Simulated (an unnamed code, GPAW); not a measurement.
# ethane-1,2-dithiol between two Cu chains: relaxation, then transmission at several levels, part 2 of 4

Aim: the conductance of ethane-1,2-dithiol between two Cu chains after relaxation, and whether geometry, basis or functional moves it most.

GPAW 26.7.0 and the unnamed code; unnamed-code plane waves; relaxation of the junction with the lead ends held (the session's first sound run).

So far: Starting point; Relaxing the atoms.

**2. Relaxing the atoms (continued)**

The steps of the relaxation:

| step | energy less that of the first step (eV) | largest force component (eV/Å) |
| --- | --- | --- |
| 1 | 0.0000 | 2.3826 |
| 2 | -0.5294 | 0.9847 |
| 3 | -0.7320 | 0.4879 |
| 4 | -0.8639 | 0.1708 |
| 5 | -0.9377 | 0.1816 |
| 6 | -1.0014 | 0.1801 |
| 7 | -1.0743 | 0.1699 |
| 8 | -1.1385 | 0.1977 |
| 9 | -1.1918 | 0.1111 |
| 10 | -1.2237 | 0.1905 |
| 11 | -1.2567 | 0.2110 |
| 12 | -1.2751 | 0.3348 |
| 13 | -1.2961 | 0.3047 |
| 14 | -1.3160 | 0.2788 |
| 15 | -1.3248 | 0.2137 |
| 16 | -1.3282 | 0.1342 |
| 17 | -1.3298 | 0.0271 |
| 18 | -1.3298 | 0.0272 |
| 19 | -1.3301 | 0.0256 |

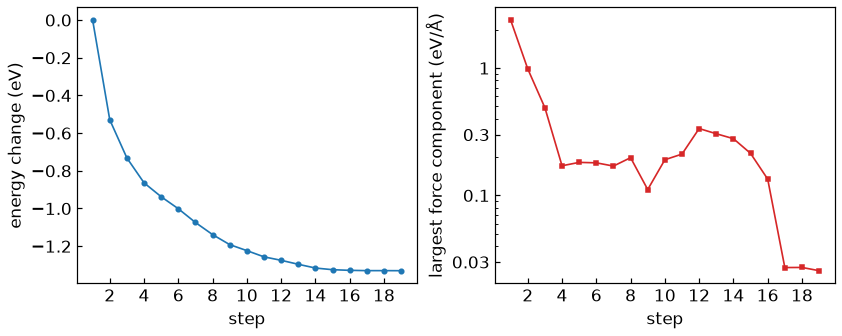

Energy and largest force along the relaxation.

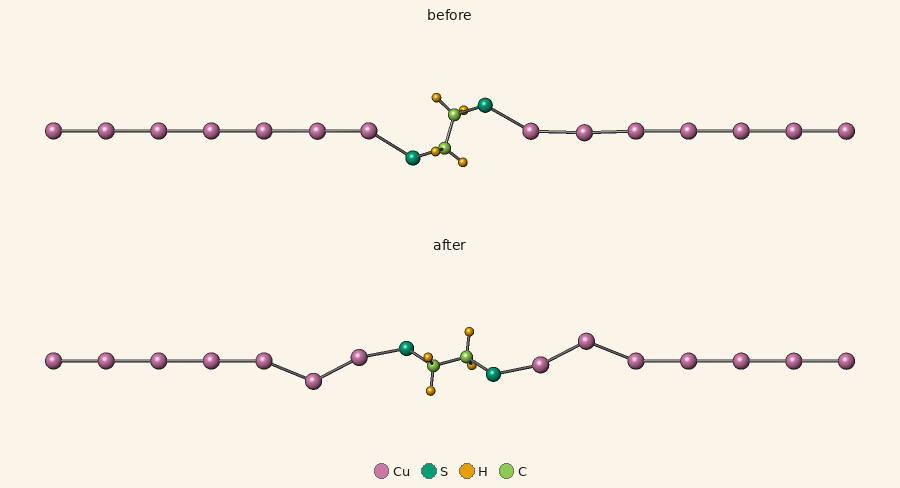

The structure before and after the relaxation, drawn at the same scale.

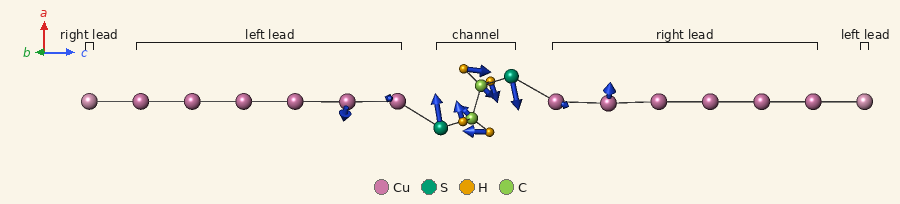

Displacements in the relaxation, scaled; the longest in the cell stands for 1.74 Å. Some periodic images of atoms are drawn too.

The atoms that moved most (Å):

| atom | dx | dy | dz | length |
| --- | --- | --- | --- | --- |
| S7 | 1.715 | 0.081 | -0.268 | 1.737 |
| S14 | -1.693 | -0.048 | 0.352 | 1.730 |
| H8 | -0.179 | -0.430 | 1.382 | 1.458 |
| H13 | 0.063 | 0.521 | -1.339 | 1.439 |
| H12 | -1.086 | -0.076 | 0.344 | 1.142 |
| Cu16 | 0.933 | 0.584 | 0.163 | 1.113 |
| H9 | 1.045 | 0.156 | -0.307 | 1.100 |
| Cu5 | -0.872 | -0.613 | -0.252 | 1.095 |

Final coordinates:

```cif
data_structure
_symmetry_space_group_name_H-M 'P 1'
_symmetry_Int_Tables_number 1
_cell_length_a 9.3450
_cell_length_b 9.0000
_cell_length_c 32.3638
_cell_angle_alpha 90.000
_cell_angle_beta 90.000
_cell_angle_gamma 90.000
_cell_volume 2721.96
loop_
_atom_site_label
_atom_site_type_symbol
_atom_site_fract_x
_atom_site_fract_y
_atom_site_fract_z
_atom_site_occupancy
Cu1 Cu 0.50000 0.50000 0.03553 1
Cu2 Cu 0.50000 0.50000 0.10660 1
Cu3 Cu 0.50000 0.50000 0.17767 1
Cu4 Cu 0.50000 0.50000 0.24873 1
Cu5 Cu 0.40557 0.43588 0.31330 1
Cu6 Cu 0.51646 0.48608 0.37685 1
S7 S 0.55830 0.41486 0.43829 1
H8 H 0.63602 0.46765 0.52498 1
H9 H 0.51733 0.64711 0.47573 1
C10 C 0.47811 0.53281 0.47889 1
C11 C 0.51929 0.46849 0.52122 1
H12 H 0.48022 0.35412 0.52436 1
H13 H 0.36137 0.53381 0.47515 1
S14 S 0.43876 0.58626 0.56179 1
Cu15 Cu 0.48270 0.51484 0.62311 1
Cu16 Cu 0.59221 0.56700 0.68671 1
Cu17 Cu 0.50000 0.50000 0.75127 1
Cu18 Cu 0.50000 0.50000 0.82233 1
Cu19 Cu 0.50000 0.50000 0.89340 1
Cu20 Cu 0.50000 0.50000 0.96447 1
```

Numbers from this step:

```yaml
free_energy: -81849.5599 eV
smearing_term_ts: 0.5393 eV
symmetry_operations: 1
```

The relaxation lowered the energy of the cell by 1.33 eV.

**3. Plane waves, PBE**

A plane-wave run comes first: its basis does not favour the atoms, so it serves as the reference for the orbital bases.

This step: unnamed-code plane waves; Landauer transmission by layers, zero bias (unnamed code).

input.yaml

```yaml
crystal:
  lattice:
    - [9.3450254003, 0.0, 0.0]
    - [0.0, 9.0, 0.0]
    - [0.0, 0.0, 32.3637662188]
  atoms:
    - { symbol: Cu, position: [0.5, 0.5, 0.0355335653] }
    - { symbol: Cu, position: [0.5, 0.5, 0.1066006959] }
    - { symbol: Cu, position: [0.5, 0.5, 0.1776678265] }
    - { symbol: Cu, position: [0.5, 0.5, 0.248734957] }
    - { symbol: Cu, position: [0.4055748075, 0.4358752304, 0.3132969829] }
    - { symbol: Cu, position: [0.51645912, 0.4860842793, 0.3768517966] }
    - { symbol: S, position: [0.5582992138, 0.4148640215, 0.4382915576] }
    - { symbol: H, position: [0.636023397, 0.4676522435, 0.5249790407] }
    - { symbol: H, position: [0.5173324361, 0.6471074581, 0.4757253542] }
    - { symbol: C, position: [0.4781103175, 0.5328066463, 0.478887763] }
    - { symbol: C, position: [0.5192934934, 0.4684862594, 0.5212158927] }
    - { symbol: H, position: [0.4802155928, 0.3541199838, 0.5243596832] }
    - { symbol: H, position: [0.3613711978, 0.5338090016, 0.475150972] }
    - { symbol: S, position: [0.4387581945, 0.5862611104, 0.561791685] }
    - { symbol: Cu, position: [0.482698027, 0.5148398638, 0.6231054249] }
    - { symbol: Cu, position: [0.5922124994, 0.5669953976, 0.6867064898] }
    - { symbol: Cu, position: [0.5, 0.5, 0.751265043] }
    - { symbol: Cu, position: [0.5, 0.5, 0.8223321735] }
    - { symbol: Cu, position: [0.5, 0.5, 0.8933993041] }
    - { symbol: Cu, position: [0.5, 0.5, 0.9644664347] }
kpoints:
  mp_grid: { grid: [1, 1, 3] }
hamiltonian:
  xc: pbe
scf:
  occupations: { method: fermi_dirac, width: 0.1 }
output:
  transmission:
    leads: [[0, 1]]
    e_range: [-2, 2]
    de: 0.025
    kmesh: [1, 1]
    reduced_basis: true
  write_potential: true
  write_density: true
  volumetric_format: npy
  elf: true
```

Launch:

```sh
$ dft run input.yaml --threads 4 --pin off --max-ram 8192MiB --backend cpu --events-out ev --progress --plain --runs-dir out
```

Numbers of over 12 decimals in the logs are rounded to 6 here.

The log of the run:

```text
[...]
Crystal: 20 atoms, lattice volume = 2721.962 Å³
Basis set: ecut = 420 eV, 53185 PW (Γ)
Bands: 152, of which v1, the nominal top of the filled ones, is band 126 counted from 1 (125 counted from 0)
Symmetry: 1 space group operations
[...]
k-points: 2 of 3 (time reversal used)
[...]
SCF iter   1: F=—  HF=-81849.623446 eV  |F-HF|=—  |Δ(HF+E_count)|=         —  Δρ=3.60e-3  dr2=1.16e0  ethr=1.77e-3  ⟨swp⟩=8.5  Hψ=1361  notcnv=0  defer=14
[...]
SCF iter  14: F=-81849.559723 eV  HF=-81849.559723 eV  |F-HF|=1.35e-8  |Δ(HF+E_count)|=   6.47e-8  Δρ=1.03e-6  dr2=2.57e-8  ethr=3.97e-11  ⟨swp⟩=3.0  Hψ=708  notcnv=0
SCF 1 converged in 14 iterations: F = -81849.559723 eV  dr2 = 2.57e-8
[...]
transmission: 40 of 240 steps passed
transmission: 80 of 240 steps passed
[...]
transmission: 240 of 240 steps passed
WARN: The output density's exchange-correlation potential varies sharply where the density is thin. Do not read a vacuum level from v_tot or v_xc, or from such a field of the output density. On a cell that repeats whose density bears no net charge and no dipole along the vacuum's axis use v_es (v_loc + v_h of the components); under efield.dipole_correction with no amplitude use v_es + v_field, which holds any externa [...]
SCF converged after 14 iterations
Free energy (F): -81849.559723 eV
[...]
Internal energy: -81849.020369 eV  (E = F + TS)
E sigma→0 (E₀):  -81849.290046 eV
Entropy (-TS):   -0.539354 eV (-26.968 meV/atom)
Fermi energy:    -3.781558 eV
[...]
--- Band table (eV) ---
  k-point 0: bands = [... 122 lower, -4.0743, -4.0127, -4.0024, -3.9963, -3.7845, -3.2691, -2.5152, -1.6209, ... 22 higher]
  k-point 1: bands = [... 122 lower, -4.0600, -4.0259, -4.0128, -3.9236, -3.7951, -3.2969, -2.4820, -1.6709, ... 22 higher]
--- Transmission ---
  basis      : 737 plane waves across, 40 finite elements along
  points     : 1, standing for a mesh of 1 x 1
  filling    : by the input's occupations and mesh, since the crystals that have channels conduct as metals do. If one of these is a semiconductor, that mesh has misplaced its level
  energies   : 161 from -2.000000 to 2.000000 eV about the Fermi level, 0.025000 eV apart; the leads are filled to 0.000000 eV, and channels, transmission and decay are at 0.000000 eV
  crystal 0  : Cu1, at the sites [0, 1], period 2.3000 Å, over 18.40 Å; its Hamiltonian steps by up to 20.8 meV
    offset         : up to 0.0000 Å between an atom of the period and one for which it stands
    filled         : 138.5 meV over the level at which it is neutral
    channels       : 1.000000e0 a spin
    conductance    : 9.2300e13 S/m² at 300 K; may be off by some 0.0 % by where its bands' edges are placed, 34.2 % from the distance to neutral
  junction   : crystal 0 to crystal 0, 0.70 to 30.76 Å
    transmission   : 3.439276e-3 a spin
    error estimate : 3.952233e-7 a spin from the reduction of the transverse basis, at the most 7.742018e-3 at -1.250000 eV
    conductance    : 3.0995e12 S/m² at 300 K (3.0808e12 on every other energy)
    error estimate : 0.6 % from the energy spacing and 0.0 % from band edges of the leads and from resonances (wavevectors taken as independent; lower de), 0.0 % from the reduction of the transverse basis, 140.4 % from the steps of its leads' Hamiltonians or their offsets (lay more layers), 2094.5 % from the distance to neutral
    resistance     : 3.1180e-1 Ω µm² beyond half of each lead's own
```

Run time: 3.5 min. Hardware: 4 threads of AMD EPYC 7R43, shared host; peak memory 3.7 GiB; 10 min of CPU time.

The column dr2 measures how far the density is from self-consistency, as an energy; F and HF (Harris–Foulkes) agree once it is small.

This step gave:

- free energy: -81849.5597 eV
- smearing term TS: 0.5394 eV
- lead level: 0 eV from the Fermi level
- transmission at the Fermi level (one spin): 0.003439
- open channels of the lead at the Fermi level (one spin): 1
- step of the potential along the lead: 20.8 meV
- offset of the lead: 0 Å
- filling of the lead less its bulk value, in size: 138.5 meV
- conductance: 0.03364 G₀

One spin. Transmission, zone mean against energy, zero at the Fermi level:

| energy (eV) | transmission, zone mean |
| --- | --- |
| -2.000 | 1.3e-4 |
| -1.800 | 1.4e-4 |
| -1.650 | 0.995 |
| -1.600 | 0.144 |
| -1.400 | 0.428 |
| -1.325 | 0.998 |
| -1.200 | 0.0471 |
| -1.000 | 0.0299 |
| -0.875 | 0.393 |
| -0.800 | 0.320 |
| -0.600 | 0.205 |
| -0.400 | 0.136 |
| -0.300 | 0.991 |
| -0.200 | 0.963 |
| -0.150 | 0.991 |
| 0.000 | 0.00344 |
| 0.200 | 0.00598 |
| 0.400 | 0.00767 |
| 0.600 | 0.00711 |
| 0.800 | 0.00644 |
| 1.000 | 0.00607 |
| 1.200 | 0.00607 |
| 1.400 | 0.00653 |
| 1.600 | 0.00765 |
| 1.800 | 0.00999 |
| 2.000 | 0.0153 |

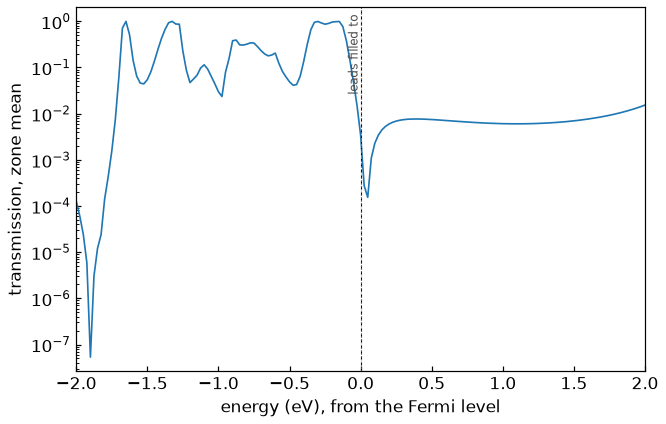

Transmission, zone mean against energy.

One spin. Open channels, zone mean against energy, zero at the Fermi level:

| energy (eV) | open channels, zone mean |
| --- | --- |
| -2.000 | 1 |
| -1.500 | 3 |
| -1.000 | 4 |
| -0.500 | 4 |
| 0.000 | 1 |
| 0.500 | 1 |
| 1.000 | 1 |
| 1.500 | 1 |
| 2.000 | 1 |

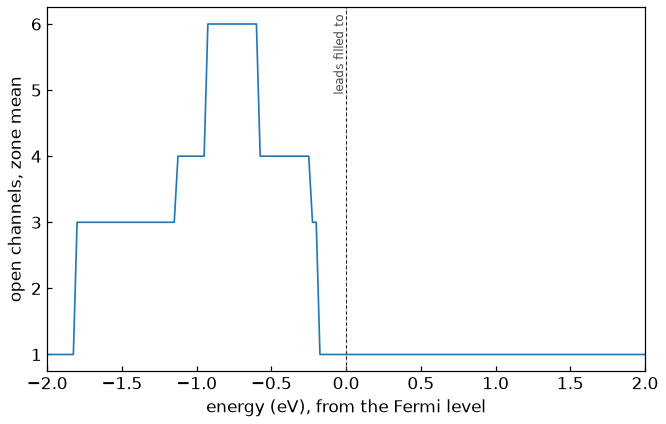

Open channels, zone mean against energy.

Crystal 0, spin -, k parallel (0, 0); distinct values, listed up to 1.5 1/Å. Im kz of the slowest decaying states against energy, zero at the Fermi level:

| energy (eV) | decay 1 (Å⁻¹) | decay 2 (Å⁻¹) | decay 3 (Å⁻¹) | decay 4 (Å⁻¹) |
| --- | --- | --- | --- | --- |
| -2.000 | 0.337 | 0.337 | 0.672 | 1.11 |
| -1.500 | 0.446 | 0.888 | 0.889 | 1.27 |
| -1.000 | 0.319 | 0.320 | 1.22 | 1.23 |
| -0.500 | 0.386 | 0.386 | 1.18 | 1.19 |
| 0.000 | 0.218 | 0.219 | 0.328 | 0.917 |
| 0.500 | 0.370 | 0.371 | 0.564 | 1.06 |
| 1.000 | 0.418 | 0.419 | 0.708 | 0.998 |
| 1.500 | 0.413 | 0.414 | 0.811 | 0.927 |
| 2.000 | 0.364 | 0.366 | 0.850 | 0.892 |

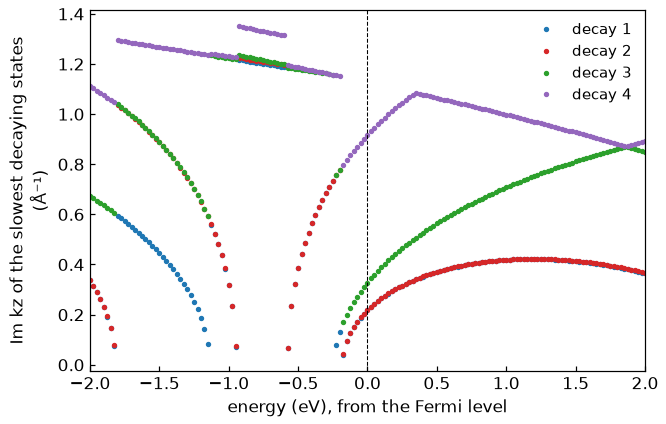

Im kz of the slowest decaying states against energy.

Crystal 0, spin -, k parallel (0, 0). Re kz of states that move upwards against energy, zero at the Fermi level:

| energy (eV) | channel 1 (Å⁻¹) | channel 2 (Å⁻¹) | channel 3 (Å⁻¹) | channel 4 (Å⁻¹) | channel 5 (Å⁻¹) | channel 6 (Å⁻¹) |
| --- | --- | --- | --- | --- | --- | --- |
| -2.000 | 0.572 | - | - | - | - | - |
| -1.500 | -0.912 | -0.911 | 0.685 | - | - | - |
| -1.000 | -0.604 | -0.604 | 0.280 | 0.814 | - | - |
| -0.500 | -0.330 | -0.329 | 0.591 | 1.03 | - | - |
| 0.000 | 0.747 | - | - | - | - | - |
| 0.500 | 0.846 | - | - | - | - | - |
| 1.000 | 0.924 | - | - | - | - | - |
| 1.500 | 0.993 | - | - | - | - | - |
| 2.000 | 1.06 | - | - | - | - | - |

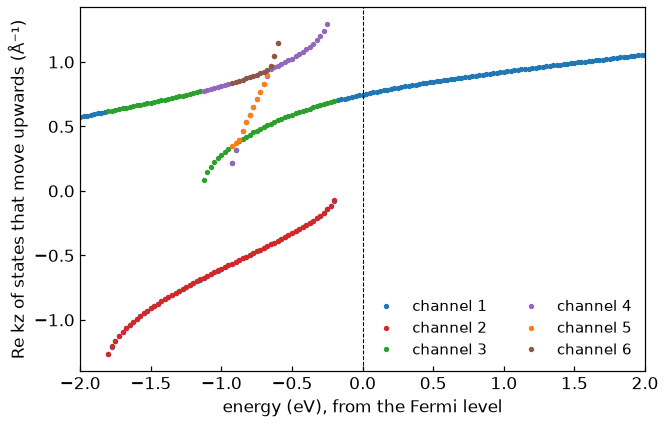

Re kz of states that move upwards against energy.

The electrostatic potential energy of an electron (with the applied field's), less the Fermi level, planar mean oscillates, so the rows of the table below give means over windows of 2.16 Å about each position, cut where the curve ends. Its first 14 maxima inside the range that stand out by 2 % of the span (Å: eV): 2.3: 4.93, 4.6: 4.91, 6.9: 4.88, 9.1: 4.69, 11.2: 4.67, 13.2: 4.94, 14.8: 4.36, 16.3: 4.71, 17.5: 4.36, 19.1: 4.93, 21.1: 4.68, 23.3: 4.69, 25.5: 4.88, 27.8: 4.91. Its first 14 minima: 1.2: 3.70, 3.5: 3.68, 5.8: 3.68, 8.1: 3.59, 10.1: 3.59, 12.2: 3.66, 14.2: 4.09, 15.4: 3.57, 17.0: 3.57, 18.1: 4.09, 20.1: 3.67, 22.3: 3.60, 24.3: 3.59, 26.6: 3.68.

The electrostatic potential energy of an electron (with the applied field's), less the Fermi level, planar mean by z; means over each step:

| z (Å) | electrostatic potential energy of an electron (with the applied field's), less the Fermi level, planar mean (eV) |
| --- | --- |
| 1.08 | 4.30 |
| 3.24 | 4.29 |
| 5.40 | 4.29 |
| 7.56 | 4.24 |
| 9.72 | 4.14 |
| 11.88 | 4.20 |
| 14.04 | 4.40 |
| 16.20 | 4.07 |
| 18.36 | 4.41 |
| 20.52 | 4.19 |
| 22.68 | 4.14 |
| 24.84 | 4.25 |
| 27.00 | 4.30 |
| 29.16 | 4.29 |
| 31.32 | 4.25 |

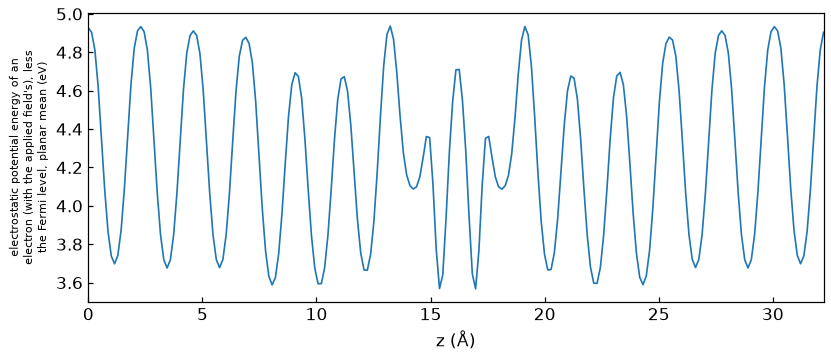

Electrostatic potential energy of an electron (with the applied field's), less the Fermi level, planar mean, plotted against z.

The valence density, planar mean oscillates, so the rows of the table below give means over windows of 2.3 Å about each position, cut where the curve ends. Its maxima inside the range that stand out by 2 % of the span (Å: e/Å³): 1.2: 0.318, 3.5: 0.318, 5.8: 0.319, 8.1: 0.319, 10.1: 0.306, 12.2: 0.316, 15.4: 0.0702, 17.0: 0.0702, 20.1: 0.317, 22.3: 0.306, 24.3: 0.319, 26.6: 0.319, 28.9: 0.318, 31.2: 0.318. Its minima: 2.3: 0.0126, 4.6: 0.0124, 6.9: 0.0126, 9.1: 0.0154, 11.2: 0.0156, 13.1: 0.0220, 16.3: 0.0364, 19.3: 0.0221, 21.1: 0.0156, 23.3: 0.0154, 25.5: 0.0126, 27.8: 0.0124, 30.1: 0.0126.

Valence density, planar mean against z; means over each step:

| z (Å) | valence density, planar mean (e/Å³) |
| --- | --- |
| 1.15 | 0.0983 |
| 3.45 | 0.0982 |
| 5.75 | 0.0984 |
| 8.05 | 0.0988 |
| 10.35 | 0.100 |
| 12.65 | 0.104 |
| 14.95 | 0.0524 |
| 17.25 | 0.0519 |
| 19.55 | 0.104 |
| 21.85 | 0.102 |
| 24.15 | 0.0992 |
| 26.45 | 0.0984 |
| 28.75 | 0.0982 |
| 31.05 | 0.0983 |

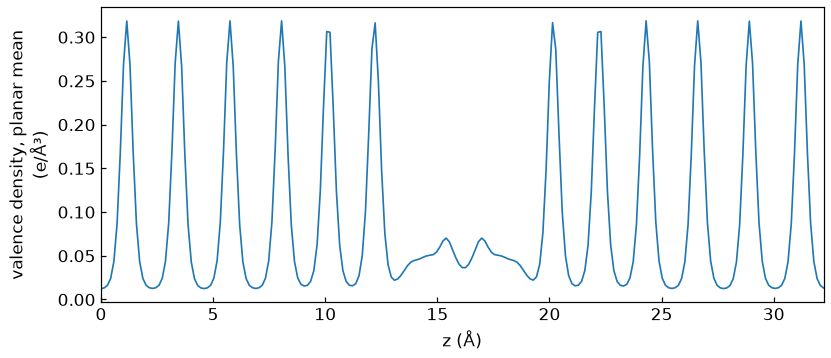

Valence density, planar mean against z.

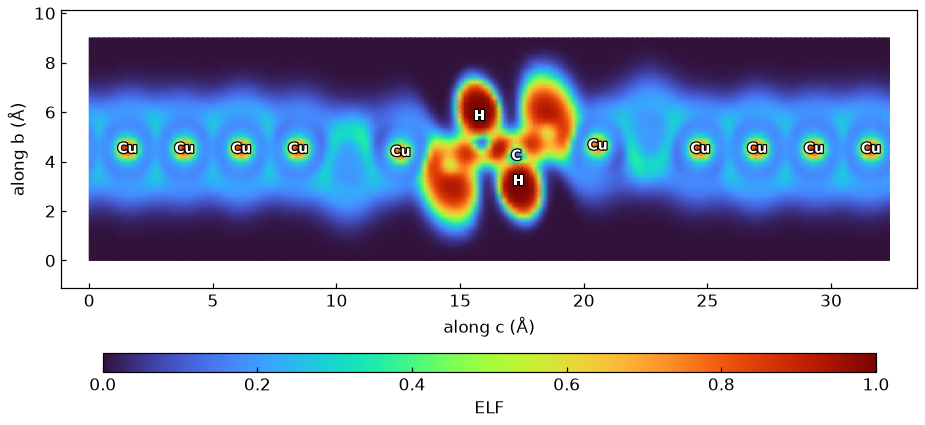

ELF in the cb plane at fractional x = 0.500, with atoms of Cu and H and C within 0.2 Å of it. It is the smooth field of the valence electrons, not physical close to the nuclei.

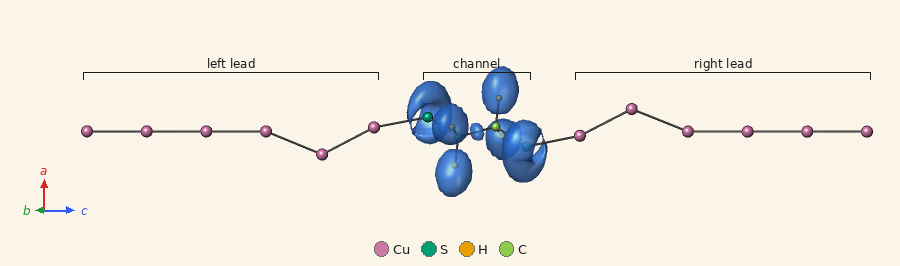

Surface of ELF = 0.85.

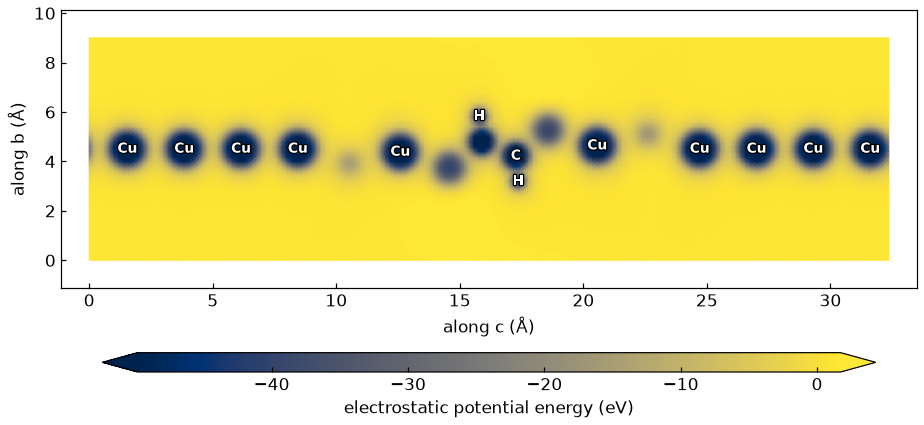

Electrostatic potential energy in the cb plane at fractional x = 0.500, with atoms of Cu and H and C within 0.2 Å of it. With pseudopotentials it is smooth inside the atoms' cores, unlike the true potential.

[end of part 2 of 4]

[Logs are printed without paths, hosts, clocks, repeated set-up lines and the standing remarks that a program may print on its own settings, such as how far it seeks lower states.]

[Hosts, paths, dates, database ids (printed as entryN), source tags and the programs' standing remarks are cut or masked in the printed files.]
